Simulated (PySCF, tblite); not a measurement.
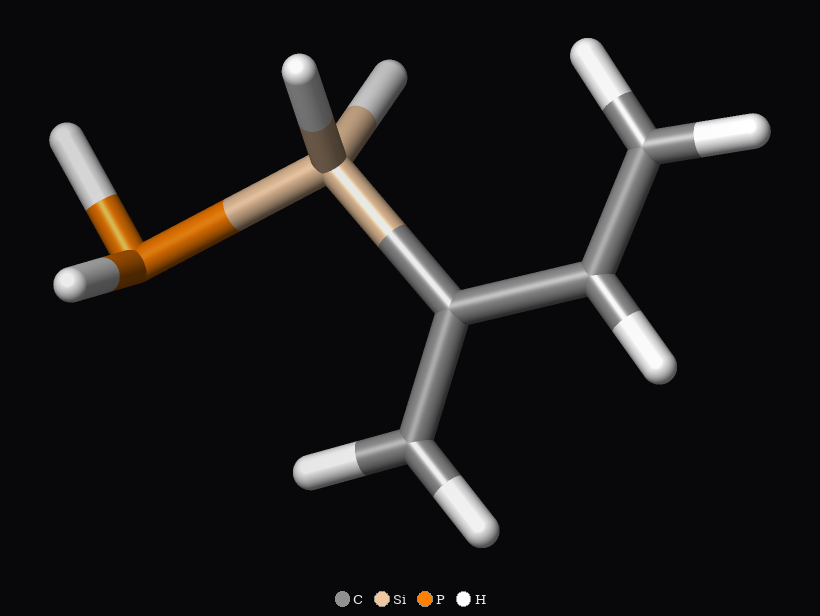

The picture shows a molecular structure as a stick model.

Computed geometry: GFN2-xTB optimisation. A GFN2-xTB frequency run at this geometry shows a minimum.

Count the atoms of each element.

C4H9PSi, 15 atoms: 4 carbon, 9 hydrogen, 1 phosphorus and 1 silicon.

Which point group does it belong to?

C1.

Name functional groups in it.

Among them: alkene, Si–H bond.

The parts below concern this one geometry. Atoms keep their numbers from picture to picture.

## Geometry

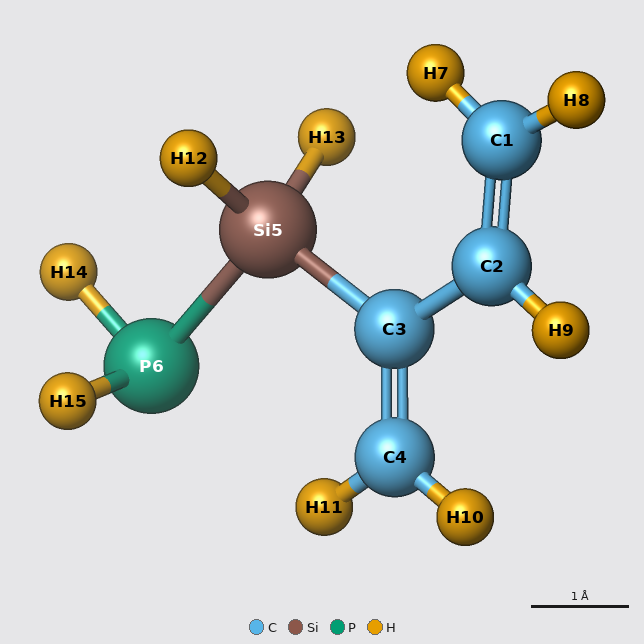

A GFN2-xTB frequency run at this geometry shows a minimum.

Which atoms are bonded, and how long are the bonds?

```json
{"bond": "C1–C2", "length (Å)": "1.326", "order": "double"}
{"bond": "C1–H7", "length (Å)": "1.076", "order": "single"}
{"bond": "C1–H8", "length (Å)": "1.077", "order": "single"}
{"bond": "C2–C3", "length (Å)": "1.454", "order": "single"}
{"bond": "C2–H9", "length (Å)": "1.084", "order": "single"}
{"bond": "C3–C4", "length (Å)": "1.335", "order": "double"}
{"bond": "C3–Si5", "length (Å)": "1.895", "order": "single"}
{"bond": "C4–H10", "length (Å)": "1.080", "order": "single"}
{"bond": "C4–H11", "length (Å)": "1.080", "order": "single"}
{"bond": "Si5–P6", "length (Å)": "2.243", "order": "single"}
{"bond": "Si5–H12", "length (Å)": "1.472", "order": "single"}
{"bond": "Si5–H13", "length (Å)": "1.470", "order": "single"}
{"bond": "P6–H14", "length (Å)": "1.381", "order": "single"}
{"bond": "P6–H15", "length (Å)": "1.383", "order": "single"}
```

## Dipole moment

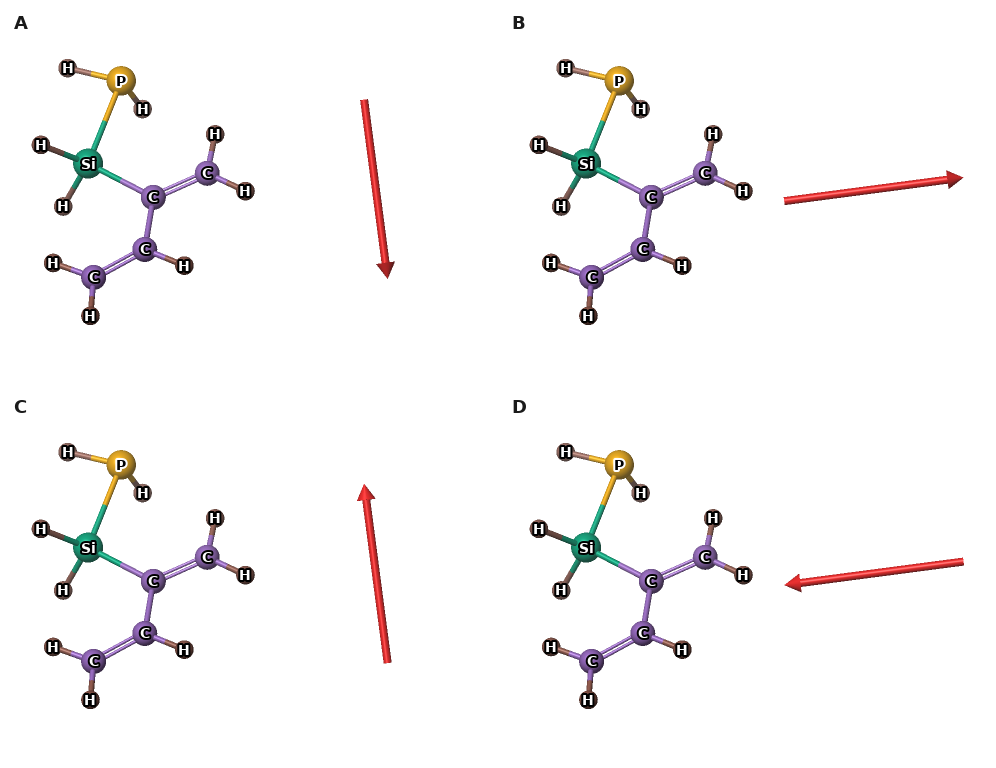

The same molecule four times, each with an arrow. A GFN2-xTB frequency run at this geometry shows a minimum. Properties computed with CAM-B3LYP/def2-SVPD, gas phase (PySCF 2.14.0).

Which arrow points along the dipole moment, from the negative to the positive end?

A. The dipole moment is 0.79 D.

## Charges

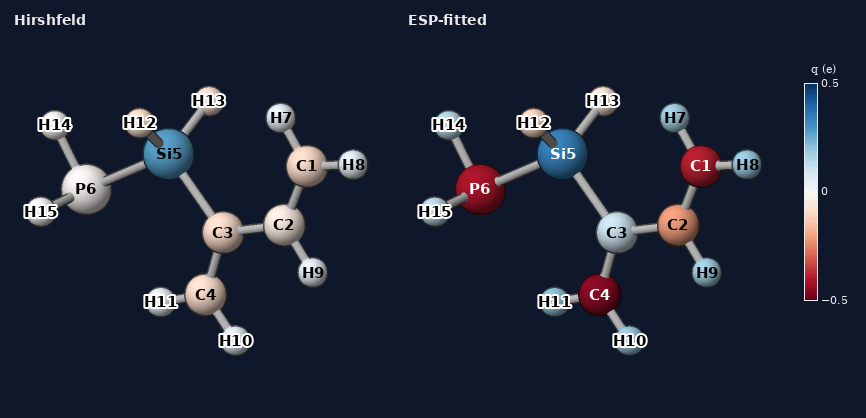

Atomic charges of one calculation by 2 schemes, on one colour scale. A GFN2-xTB frequency run at this geometry shows a minimum. Level of theory: PBE0/pcSseg-1 (PySCF 2.14.0).

Which scheme gives the most polar picture (largest mean size of the charges)?

The ESP-fitted charges are the largest in size here.

On which atom do the schemes disagree most?

On P6 (from −0.41 to −0.01 e).

List the charges (e), one line for each set of equivalent atoms.

```
atom  Hirshfeld  ESP-fitted
  C1      −0.10       −0.39
  C2      −0.05       −0.21
  C3      −0.09        0.11
  C4      −0.09       −0.45
 Si5       0.28        0.34
  P6      −0.01       −0.41
  H7       0.04        0.17
  H8       0.05        0.18
  H9       0.05        0.17
 H10       0.05        0.18
 H11       0.03        0.20
 H12      −0.08       −0.11
 H13      −0.08       −0.05
 H14      −0.01        0.14
 H15      −0.01        0.13
```

## Excitation

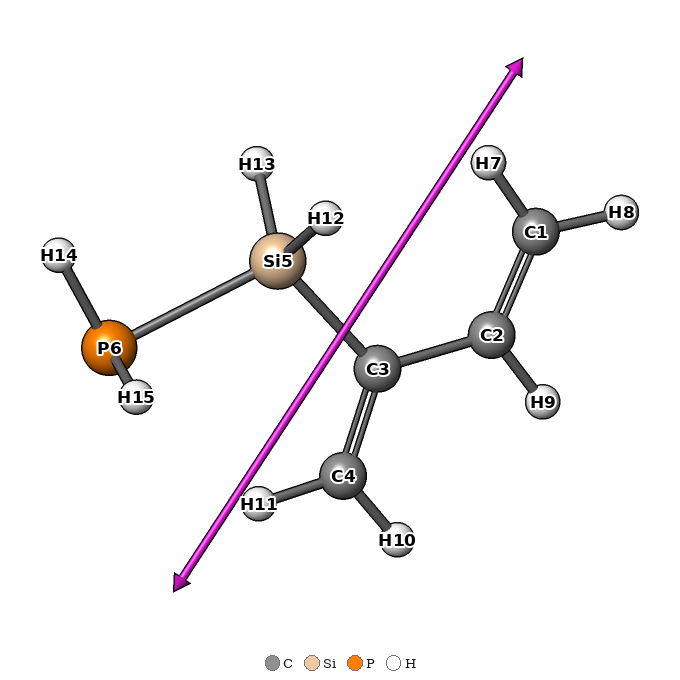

The double arrow shows the direction of the transition dipole to excited singlet state 1 (its length means nothing). A GFN2-xTB frequency run at this geometry shows a minimum. Properties computed with TDDFT CAM-B3LYP/def2-SVPD, vertical, gas phase, core orbitals frozen in the response (PySCF 2.14.0).

Give its energy, strength and character.

5.86 eV (212 nm), oscillator strength 0.40, mainly HOMO → LUMO (weight 0.96); transition dipole 4.26 D.

The geometry is semi-empirical. Around P, Si such bond lengths and angles can be off by a tenth of an ångström or more and by several degrees, and values that hang on the shape move with them.

Wall-clock times with 15 atoms in the input: PBE0/pcSseg-1 NMR shielding in PySCF, 45 s; TDDFT CAM-B3LYP/def2-SVPD in PySCF, 73 s. They ran on one thread of Arm Neoverse N1. This isn't a like-for-like benchmark. The hosts were shared, so the times are rough.
